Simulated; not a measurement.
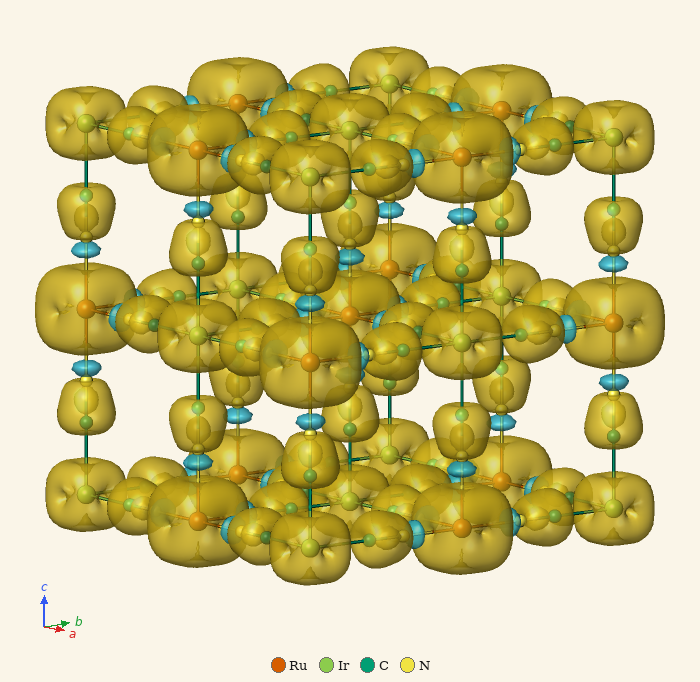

The picture shows: IrRuC₆N₆. Isosurfaces of the spin density at +0.006 (yellow) and −0.006 e/Å³ (cyan), seen at an oblique angle. Sticks mark near contacts.

Space group Fm-3m; a structure generated by program, which may or may not match a known phase; spin-polarised.

All numbers below come from DFT PBE, scalar-relativistic, plane waves, PAW.

The density is the valence pseudo-density of a PAW calculation; it isn't the true density close to the nuclei.

IrRuC₆N₆, 56 atoms, a = 10.35 Å, b = 10.35 Å, c = 10.35 Å, α = 90.00°, β = 90.00°, γ = 90.00°.

**Describe the spin distribution.**

The largest spin moments sit on Ru: +0.5 μB (×4) in one cell of 56 atoms, with smaller moments on other sites: Ir (up to +0.09 μB): parallel main moments (a ferromagnetic arrangement) in this solution. The cell of the calculation (14 atoms) carries 1.0 μB of net spin moment.

The PBE cell relaxation behind this (14 atoms in its input) took 2.6 min of wall time on one thread of Intel Xeon Platinum 8375C (Ice Lake), with a peak memory of 0.87 GiB. The host was shared, and the program was a development build.
